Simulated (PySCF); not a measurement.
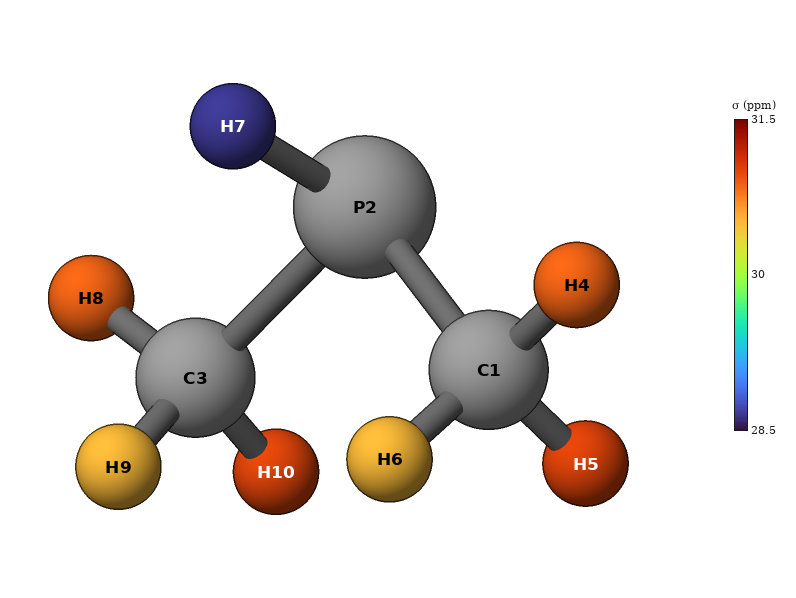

Atoms are coloured by their isotropic NMR shieldings (H only, the others grey). The computed structure is the end point of a PBE0-D3(BJ)/def2-TZVP optimisation. No frequency run is at hand to confirm it as a minimum. Properties computed with GIAO WP04/pcSseg-2 NMR shielding, non-relativistic, IEF-PCM chloroform (PySCF 2.14.0).

Give the isotropic NMR shieldings of the H atoms atom by atom.

```tsv
atom	σ (ppm)
H4	30.85
H5	31.00
H6	30.50
H7	28.67
H8	30.85
H9	30.50
H10	31.00
```

The WP04/pcSseg-2 NMR shielding run behind this (10 atoms in its input) took 9.4 s of wall time on one thread of Intel Xeon 6975P-C, with a peak memory of 1.1 GiB. The host was shared, so the time is rough.
